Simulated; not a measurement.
Run report: BH3O, molecular dynamics (part 1 of 2)

The run: molecular dynamics of BH3O. Method and program: RKS PBE/def2-TZVP.

It belongs to a series of runs on one base structure; here: dynamics from the start. Figures and captions count atoms from 1; the log counts them from 0 in places.

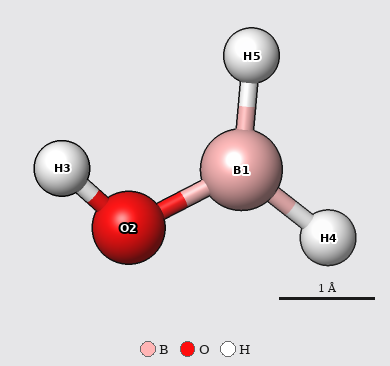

*The structure as given in the input (ball-and-stick view, seen at a tilt; atoms are numbered from 1 in the order of the input).*

Bond lengths as drawn: B–H 1.20 to 1.21 Å, B–O 1.36 Å and H–O 0.97 Å.

Input:
```yaml
crystal:
  periodic: [false, false, false]
  atoms:
    - { symbol: B, position_ang: [-0.016772, -0.022825, 0.002599] }
    - { symbol: O, position_ang: [0.004051, -0.115196, 1.358565] }
    - { symbol: H, position_ang: [-0.884876, -0.177508, 1.748116] }
    - { symbol: H, position_ang: [1.051798, 0.057409, -0.542752] }
    - { symbol: H, position_ang: [-1.063701, -0.02328, -0.599428] }
basis:
  gaussian: { orbitals: def2-TZVP }
hamiltonian:
  xc: pbe
md:
  timestep: 0.5
  n_steps: 150
  ensemble: nvt_langevin
  temperature: 200.0
  initial_velocities: maxwell_boltzmann
  seed: 619551
  friction: 0.05
```

Command:
```bash
dft run input.yaml --threads 1 --pin off --max-ram 2048MiB --backend cpu --events-out ev --progress --plain --runs-dir out
```

Output:
```
Engine: dft, aarch64-unknown-linux-gnu
Functional definition: PBE
  parameter kappa = 0.804
  parameter beta = 0.06672455060314922
  exchange = pbe_x(kappa = kappa, mu = beta*pi^2/3)
  correlation = pbe_c(beta = beta)
452 factors; their error is unknown
mean field evaluation 1: about -2765.4871 eV, gradient 5.4e1 eV
mean field evaluation 2: about -2744.9234 eV, gradient 1.1e2 eV
mean field evaluation 4: about -2770.5392 eV, gradient 5.0e0 eV
mean field evaluation 8: about -2770.5968 eV, gradient 2.2e-2 eV
mean field -2770.59681131 eV, -101.8175548375 hartree, gradient 1.1e-5 eV, S^2 0.000000; 0 other end points of the search recorded, 0 dependent functions left out
the calculation of the forces begins
reference -2770.59684498 eV, -101.8175560749 hartree; 8, 8 occupied and 72, 72 virtual orbitals, 452 factors
md step     0: t =     0.00 fs  T =   160.0 K  F+E_penalty+E_count = -2770.59681131 eV  E_kin = 0.103408 eV  (24 SCF iters)
these checks for a lower state are left out or cut short: starts, cluster_reference, orbital_swaps, neighbouring_geometries, increment
452 factors; their error is unknown
mean field evaluation 16: about -2770.5990 eV, gradient 8.6e-1 eV
mean field -2770.59283712 eV, -101.8174087887 hartree, gradient 2.3e-5 eV, S^2 0.000000; 0 other end points of the search recorded, 0 dependent functions left out
the calculation of the forces begins
reference -2770.59287081 eV, -101.8174100269 hartree; 8, 8 occupied and 72, 72 virtual orbitals, 452 factors
md step     1: t =     0.50 fs  T =   175.0 K  F+E_penalty+E_count = -2770.59283712 eV  E_kin = 0.113089 eV  (28 SCF iters)
[... from here on the SCF iterations and repeated set-up lines of each step are left out, up to the last step ...]
md step     2: t =     1.00 fs  T =   164.2 K  F+E_penalty+E_count = -2770.58273374 eV  E_kin = 0.106092 eV  (28 SCF iters)
md step     3: t =     1.50 fs  T =   156.2 K  F+E_penalty+E_count = -2770.57012069 eV  E_kin = 0.100979 eV  (29 SCF iters)
md step     4: t =     2.00 fs  T =   123.7 K  F+E_penalty+E_count = -2770.55686794 eV  E_kin = 0.079917 eV  (29 SCF iters)
md step     5: t =     2.50 fs  T =   109.5 K  F+E_penalty+E_count = -2770.54336646 eV  E_kin = 0.070794 eV  (29 SCF iters)
md step     6: t =     3.00 fs  T =   107.8 K  F+E_penalty+E_count = -2770.53161179 eV  E_kin = 0.069660 eV  (28 SCF iters)
md step     7: t =     3.50 fs  T =    83.6 K  F+E_penalty+E_count = -2770.52572635 eV  E_kin = 0.054048 eV  (28 SCF iters)
md step     8: t =     4.00 fs  T =    94.1 K  F+E_penalty+E_count = -2770.52578922 eV  E_kin = 0.060830 eV  (29 SCF iters)
md step     9: t =     4.50 fs  T =   112.5 K  F+E_penalty+E_count = -2770.52922521 eV  E_kin = 0.072700 eV  (29 SCF iters)
md step    10: t =     5.00 fs  T =   112.2 K  F+E_penalty+E_count = -2770.53153468 eV  E_kin = 0.072505 eV  (28 SCF iters)
md step    11: t =     5.50 fs  T =   102.8 K  F+E_penalty+E_count = -2770.53139438 eV  E_kin = 0.066419 eV  (28 SCF iters)
md step    12: t =     6.00 fs  T =    99.4 K  F+E_penalty+E_count = -2770.53019208 eV  E_kin = 0.064271 eV  (28 SCF iters)
md step    13: t =     6.50 fs  T =   126.1 K  F+E_penalty+E_count = -2770.52725862 eV  E_kin = 0.081526 eV  (29 SCF iters)
md step    14: t =     7.00 fs  T =   124.5 K  F+E_penalty+E_count = -2770.52270696 eV  E_kin = 0.080479 eV  (28 SCF iters)
md step    15: t =     7.50 fs  T =   108.3 K  F+E_penalty+E_count = -2770.51855694 eV  E_kin = 0.070004 eV  (28 SCF iters)
md step    16: t =     8.00 fs  T =    86.1 K  F+E_penalty+E_count = -2770.51893267 eV  E_kin = 0.055646 eV  (29 SCF iters)
md step    17: t =     8.50 fs  T =    83.4 K  F+E_penalty+E_count = -2770.52353832 eV  E_kin = 0.053929 eV  (43 SCF iters)
md step    18: t =     9.00 fs  T =   116.5 K  F+E_penalty+E_count = -2770.53110109 eV  E_kin = 0.075288 eV  (28 SCF iters)
md step    19: t =     9.50 fs  T =   120.6 K  F+E_penalty+E_count = -2770.53983892 eV  E_kin = 0.077951 eV  (28 SCF iters)
md step    20: t =    10.00 fs  T =    90.4 K  F+E_penalty+E_count = -2770.54568331 eV  E_kin = 0.058434 eV  (29 SCF iters)
md step    21: t =    10.50 fs  T =    74.7 K  F+E_penalty+E_count = -2770.54944122 eV  E_kin = 0.048257 eV  (29 SCF iters)
md step    22: t =    11.00 fs  T =    61.4 K  F+E_penalty+E_count = -2770.55334705 eV  E_kin = 0.039669 eV  (29 SCF iters)
md step    23: t =    11.50 fs  T =    89.5 K  F+E_penalty+E_count = -2770.55802427 eV  E_kin = 0.057866 eV  (29 SCF iters)
md step    24: t =    12.00 fs  T =   123.1 K  F+E_penalty+E_count = -2770.56367890 eV  E_kin = 0.079561 eV  (29 SCF iters)
md step    25: t =    12.50 fs  T =   114.5 K  F+E_penalty+E_count = -2770.56858409 eV  E_kin = 0.073995 eV  (28 SCF iters)
md step    26: t =    13.00 fs  T =   159.5 K  F+E_penalty+E_count = -2770.57235270 eV  E_kin = 0.103064 eV  (28 SCF iters)
md step    27: t =    13.50 fs  T =   148.9 K  F+E_penalty+E_count = -2770.57569133 eV  E_kin = 0.096226 eV  (29 SCF iters)
md step    28: t =    14.00 fs  T =   165.7 K  F+E_penalty+E_count = -2770.57857657 eV  E_kin = 0.107080 eV  (27 SCF iters)
md step    29: t =    14.50 fs  T =   171.0 K  F+E_penalty+E_count = -2770.58006777 eV  E_kin = 0.110523 eV  (28 SCF iters)
md step    30: t =    15.00 fs  T =   190.9 K  F+E_penalty+E_count = -2770.57960903 eV  E_kin = 0.123367 eV  (27 SCF iters)
md step    31: t =    15.50 fs  T =   188.0 K  F+E_penalty+E_count = -2770.57749750 eV  E_kin = 0.121510 eV  (27 SCF iters)
md step    32: t =    16.00 fs  T =   168.8 K  F+E_penalty+E_count = -2770.57451895 eV  E_kin = 0.109076 eV  (27 SCF iters)
md step    33: t =    16.50 fs  T =   169.7 K  F+E_penalty+E_count = -2770.57191436 eV  E_kin = 0.109692 eV  (28 SCF iters)
md step    34: t =    17.00 fs  T =   194.4 K  F+E_penalty+E_count = -2770.56973431 eV  E_kin = 0.125653 eV  (28 SCF iters)
md step    35: t =    17.50 fs  T =   169.7 K  F+E_penalty+E_count = -2770.56668345 eV  E_kin = 0.109677 eV  (29 SCF iters)
md step    36: t =    18.00 fs  T =   141.6 K  F+E_penalty+E_count = -2770.56317500 eV  E_kin = 0.091504 eV  (29 SCF iters)
md step    37: t =    18.50 fs  T =   161.1 K  F+E_penalty+E_count = -2770.55927001 eV  E_kin = 0.104103 eV  (28 SCF iters)
md step    38: t =    19.00 fs  T =   195.1 K  F+E_penalty+E_count = -2770.55369163 eV  E_kin = 0.126063 eV  (29 SCF iters)
md step    39: t =    19.50 fs  T =   160.0 K  F+E_penalty+E_count = -2770.54695556 eV  E_kin = 0.103416 eV  (28 SCF iters)
md step    40: t =    20.00 fs  T =   159.1 K  F+E_penalty+E_count = -2770.53957184 eV  E_kin = 0.102835 eV  (28 SCF iters)
md step    41: t =    20.50 fs  T =   132.3 K  F+E_penalty+E_count = -2770.53216944 eV  E_kin = 0.085499 eV  (28 SCF iters)
md step    42: t =    21.00 fs  T =   158.6 K  F+E_penalty+E_count = -2770.52681896 eV  E_kin = 0.102517 eV  (29 SCF iters)
md step    43: t =    21.50 fs  T =   171.1 K  F+E_penalty+E_count = -2770.52589483 eV  E_kin = 0.110600 eV  (29 SCF iters)
md step    44: t =    22.00 fs  T =   178.2 K  F+E_penalty+E_count = -2770.53054104 eV  E_kin = 0.115158 eV  (29 SCF iters)
md step    45: t =    22.50 fs  T =   194.5 K  F+E_penalty+E_count = -2770.53734751 eV  E_kin = 0.125692 eV  (29 SCF iters)
md step    46: t =    23.00 fs  T =   200.1 K  F+E_penalty+E_count = -2770.54357523 eV  E_kin = 0.129329 eV  (29 SCF iters)
md step    47: t =    23.50 fs  T =   197.6 K  F+E_penalty+E_count = -2770.54901603 eV  E_kin = 0.127696 eV  (29 SCF iters)
md step    48: t =    24.00 fs  T =   175.6 K  F+E_penalty+E_count = -2770.55403481 eV  E_kin = 0.113495 eV  (42 SCF iters)
md step    49: t =    24.50 fs  T =   157.8 K  F+E_penalty+E_count = -2770.55970570 eV  E_kin = 0.101988 eV  (29 SCF iters)
md step    50: t =    25.00 fs  T =   189.1 K  F+E_penalty+E_count = -2770.56539897 eV  E_kin = 0.122207 eV  (29 SCF iters)
md step    51: t =    25.50 fs  T =   195.6 K  F+E_penalty+E_count = -2770.57108100 eV  E_kin = 0.126444 eV  (28 SCF iters)
md step    52: t =    26.00 fs  T =   171.7 K  F+E_penalty+E_count = -2770.57633039 eV  E_kin = 0.110985 eV  (28 SCF iters)
md step    53: t =    26.50 fs  T =   180.8 K  F+E_penalty+E_count = -2770.58126911 eV  E_kin = 0.116864 eV  (28 SCF iters)
md step    54: t =    27.00 fs  T =   210.8 K  F+E_penalty+E_count = -2770.58489299 eV  E_kin = 0.136245 eV  (29 SCF iters)
md step    55: t =    27.50 fs  T =   238.1 K  F+E_penalty+E_count = -2770.58652781 eV  E_kin = 0.153855 eV  (28 SCF iters)
md step    56: t =    28.00 fs  T =   272.7 K  F+E_penalty+E_count = -2770.58632043 eV  E_kin = 0.176275 eV  (28 SCF iters)
md step    57: t =    28.50 fs  T =   326.9 K  F+E_penalty+E_count = -2770.58259807 eV  E_kin = 0.211290 eV  (28 SCF iters)
md step    58: t =    29.00 fs  T =   309.4 K  F+E_penalty+E_count = -2770.57411425 eV  E_kin = 0.199996 eV  (28 SCF iters)
md step    59: t =    29.50 fs  T =   236.8 K  F+E_penalty+E_count = -2770.56279075 eV  E_kin = 0.153049 eV  (29 SCF iters)
md step    60: t =    30.00 fs  T =   204.9 K  F+E_penalty+E_count = -2770.55090191 eV  E_kin = 0.132435 eV  (28 SCF iters)
md step    61: t =    30.50 fs  T =   205.7 K  F+E_penalty+E_count = -2770.54013850 eV  E_kin = 0.132916 eV  (29 SCF iters)
md step    62: t =    31.00 fs  T =   185.0 K  F+E_penalty+E_count = -2770.52959061 eV  E_kin = 0.119581 eV  (29 SCF iters)
md step    63: t =    31.50 fs  T =   159.3 K  F+E_penalty+E_count = -2770.51928799 eV  E_kin = 0.102986 eV  (28 SCF iters)
md step    64: t =    32.00 fs  T =   139.6 K  F+E_penalty+E_count = -2770.50945796 eV  E_kin = 0.090227 eV  (29 SCF iters)
md step    65: t =    32.50 fs  T =   103.9 K  F+E_penalty+E_count = -2770.50107598 eV  E_kin = 0.067151 eV  (29 SCF iters)
md step    66: t =    33.00 fs  T =    94.3 K  F+E_penalty+E_count = -2770.49556261 eV  E_kin = 0.060935 eV  (29 SCF iters)
md step    67: t =    33.50 fs  T =    97.5 K  F+E_penalty+E_count = -2770.49302792 eV  E_kin = 0.063027 eV  (28 SCF iters)
md step    68: t =    34.00 fs  T =    77.7 K  F+E_penalty+E_count = -2770.49360318 eV  E_kin = 0.050220 eV  (28 SCF iters)
md step    69: t =    34.50 fs  T =    71.4 K  F+E_penalty+E_count = -2770.49667975 eV  E_kin = 0.046116 eV  (29 SCF iters)
md step    70: t =    35.00 fs  T =   115.2 K  F+E_penalty+E_count = -2770.50196694 eV  E_kin = 0.074473 eV  (29 SCF iters)
md step    71: t =    35.50 fs  T =   151.1 K  F+E_penalty+E_count = -2770.50844037 eV  E_kin = 0.097657 eV  (29 SCF iters)
md step    72: t =    36.00 fs  T =   188.1 K  F+E_penalty+E_count = -2770.51322529 eV  E_kin = 0.121557 eV  (29 SCF iters)
md step    73: t =    36.50 fs  T =   198.0 K  F+E_penalty+E_count = -2770.51634311 eV  E_kin = 0.128000 eV  (29 SCF iters)
md step    74: t =    37.00 fs  T =   230.9 K  F+E_penalty+E_count = -2770.51904154 eV  E_kin = 0.149215 eV  (29 SCF iters)
md step    75: t =    37.50 fs  T =   229.9 K  F+E_penalty+E_count = -2770.52108889 eV  E_kin = 0.148564 eV  (29 SCF iters)
md step    76: t =    38.00 fs  T =   203.3 K  F+E_penalty+E_count = -2770.52200195 eV  E_kin = 0.131415 eV  (29 SCF iters)
md step    77: t =    38.50 fs  T =   210.4 K  F+E_penalty+E_count = -2770.52238649 eV  E_kin = 0.135978 eV  (29 SCF iters)
md step    78: t =    39.00 fs  T =   223.4 K  F+E_penalty+E_count = -2770.52463469 eV  E_kin = 0.144375 eV  (25 SCF iters)
md step    79: t =    39.50 fs  T =   267.5 K  F+E_penalty+E_count = -2770.52806656 eV  E_kin = 0.172858 eV  (29 SCF iters)
md step    80: t =    40.00 fs  T =   266.5 K  F+E_penalty+E_count = -2770.53092369 eV  E_kin = 0.172258 eV  (29 SCF iters)
md step    81: t =    40.50 fs  T =   326.8 K  F+E_penalty+E_count = -2770.53308507 eV  E_kin = 0.211198 eV  (28 SCF iters)
md step    82: t =    41.00 fs  T =   265.3 K  F+E_penalty+E_count = -2770.53428504 eV  E_kin = 0.171468 eV  (29 SCF iters)
md step    83: t =    41.50 fs  T =   224.6 K  F+E_penalty+E_count = -2770.53740446 eV  E_kin = 0.145139 eV  (29 SCF iters)
md step    84: t =    42.00 fs  T =   238.8 K  F+E_penalty+E_count = -2770.54296172 eV  E_kin = 0.154353 eV  (29 SCF iters)
md step    85: t =    42.50 fs  T =   250.3 K  F+E_penalty+E_count = -2770.54801555 eV  E_kin = 0.161744 eV  (29 SCF iters)
md step    86: t =    43.00 fs  T =   237.9 K  F+E_penalty+E_count = -2770.55021582 eV  E_kin = 0.153743 eV  (29 SCF iters)
md step    87: t =    43.50 fs  T =   206.7 K  F+E_penalty+E_count = -2770.54925254 eV  E_kin = 0.133588 eV  (29 SCF iters)
md step    88: t =    44.00 fs  T =   215.7 K  F+E_penalty+E_count = -2770.54548123 eV  E_kin = 0.139397 eV  (29 SCF iters)
md step    89: t =    44.50 fs  T =   169.6 K  F+E_penalty+E_count = -2770.54073805 eV  E_kin = 0.109627 eV  (29 SCF iters)
md step    90: t =    45.00 fs  T =   155.8 K  F+E_penalty+E_count = -2770.53648789 eV  E_kin = 0.100685 eV  (29 SCF iters)
md step    91: t =    45.50 fs  T =   161.2 K  F+E_penalty+E_count = -2770.53282344 eV  E_kin = 0.104195 eV  (29 SCF iters)
md step    92: t =    46.00 fs  T =   162.4 K  F+E_penalty+E_count = -2770.53128048 eV  E_kin = 0.104978 eV  (29 SCF iters)
md step    93: t =    46.50 fs  T =   165.4 K  F+E_penalty+E_count = -2770.53253823 eV  E_kin = 0.106915 eV  (29 SCF iters)
md step    94: t =    47.00 fs  T =   211.8 K  F+E_penalty+E_count = -2770.53514690 eV  E_kin = 0.136896 eV  (29 SCF iters)
md step    95: t =    47.50 fs  T =   196.0 K  F+E_penalty+E_count = -2770.53993422 eV  E_kin = 0.126702 eV  (28 SCF iters)
md step    96: t =    48.00 fs  T =   187.0 K  F+E_penalty+E_count = -2770.54481150 eV  E_kin = 0.120881 eV  (43 SCF iters)
md step    97: t =    48.50 fs  T =   205.3 K  F+E_penalty+E_count = -2770.54885769 eV  E_kin = 0.132687 eV  (28 SCF iters)
md step    98: t =    49.00 fs  T =   182.6 K  F+E_penalty+E_count = -2770.55192373 eV  E_kin = 0.118043 eV  (28 SCF iters)
md step    99: t =    49.50 fs  T =   136.9 K  F+E_penalty+E_count = -2770.55245634 eV  E_kin = 0.088481 eV  (28 SCF iters)
md step   100: t =    50.00 fs  T =   133.6 K  F+E_penalty+E_count = -2770.55189340 eV  E_kin = 0.086332 eV  (28 SCF iters)
md step   101: t =    50.50 fs  T =   124.7 K  F+E_penalty+E_count = -2770.55051757 eV  E_kin = 0.080562 eV  (28 SCF iters)
md step   102: t =    51.00 fs  T =   109.3 K  F+E_penalty+E_count = -2770.54743943 eV  E_kin = 0.070641 eV  (29 SCF iters)
md step   103: t =    51.50 fs  T =   112.1 K  F+E_penalty+E_count = -2770.54292277 eV  E_kin = 0.072467 eV  (29 SCF iters)
md step   104: t =    52.00 fs  T =   119.4 K  F+E_penalty+E_count = -2770.54058056 eV  E_kin = 0.077159 eV  (29 SCF iters)
md step   105: t =    52.50 fs  T =   157.5 K  F+E_penalty+E_count = -2770.54324369 eV  E_kin = 0.101793 eV  (28 SCF iters)
md step   106: t =    53.00 fs  T =   199.0 K  F+E_penalty+E_count = -2770.54613047 eV  E_kin = 0.128622 eV  (27 SCF iters)
md step   107: t =    53.50 fs  T =   189.3 K  F+E_penalty+E_count = -2770.54505057 eV  E_kin = 0.122342 eV  (28 SCF iters)
md step   108: t =    54.00 fs  T =   196.2 K  F+E_penalty+E_count = -2770.54140879 eV  E_kin = 0.126791 eV  (28 SCF iters)
md step   109: t =    54.50 fs  T =   181.4 K  F+E_penalty+E_count = -2770.53534525 eV  E_kin = 0.117212 eV  (28 SCF iters)
md step   110: t =    55.00 fs  T =   180.8 K  F+E_penalty+E_count = -2770.52737293 eV  E_kin = 0.116839 eV  (28 SCF iters)
md step   111: t =    55.50 fs  T =   215.6 K  F+E_penalty+E_count = -2770.52046167 eV  E_kin = 0.139359 eV  (28 SCF iters)
md step   112: t =    56.00 fs  T =   221.9 K  F+E_penalty+E_count = -2770.51690722 eV  E_kin = 0.143405 eV  (28 SCF iters)
md step   113: t =    56.50 fs  T =   222.1 K  F+E_penalty+E_count = -2770.51370002 eV  E_kin = 0.143551 eV  (28 SCF iters)
md step   114: t =    57.00 fs  T =   235.9 K  F+E_penalty+E_count = -2770.51140809 eV  E_kin = 0.152478 eV  (28 SCF iters)
md step   115: t =    57.50 fs  T =   179.0 K  F+E_penalty+E_count = -2770.51002077 eV  E_kin = 0.115697 eV  (28 SCF iters)
md step   116: t =    58.00 fs  T =   177.2 K  F+E_penalty+E_count = -2770.50888411 eV  E_kin = 0.114543 eV  (29 SCF iters)
md step   117: t =    58.50 fs  T =   202.0 K  F+E_penalty+E_count = -2770.50826438 eV  E_kin = 0.130535 eV  (29 SCF iters)
md step   118: t =    59.00 fs  T =   200.3 K  F+E_penalty+E_count = -2770.50672919 eV  E_kin = 0.129443 eV  (29 SCF iters)
md step   119: t =    59.50 fs  T =   253.1 K  F+E_penalty+E_count = -2770.50515714 eV  E_kin = 0.163600 eV  (29 SCF iters)
md step   120: t =    60.00 fs  T =   244.7 K  F+E_penalty+E_count = -2770.50372599 eV  E_kin = 0.158135 eV  (29 SCF iters)
md step   121: t =    60.50 fs  T =   223.5 K  F+E_penalty+E_count = -2770.50095408 eV  E_kin = 0.144435 eV  (29 SCF iters)
md step   122: t =    61.00 fs  T =   201.7 K  F+E_penalty+E_count = -2770.49762025 eV  E_kin = 0.130363 eV  (29 SCF iters)
md step   123: t =    61.50 fs  T =   190.5 K  F+E_penalty+E_count = -2770.49469983 eV  E_kin = 0.123113 eV  (29 SCF iters)
md step   124: t =    62.00 fs  T =   162.0 K  F+E_penalty+E_count = -2770.49160109 eV  E_kin = 0.104711 eV  (29 SCF iters)
md step   125: t =    62.50 fs  T =   170.0 K  F+E_penalty+E_count = -2770.48924395 eV  E_kin = 0.109850 eV  (29 SCF iters)
```

Run time: the PBE/def2-TZVP dynamics run behind this (5 atoms in its input) needed 2.4 min on one thread of Arm Neoverse V1, with a peak memory of 0.099 GiB. The host was shared with other jobs. The program was a development build.
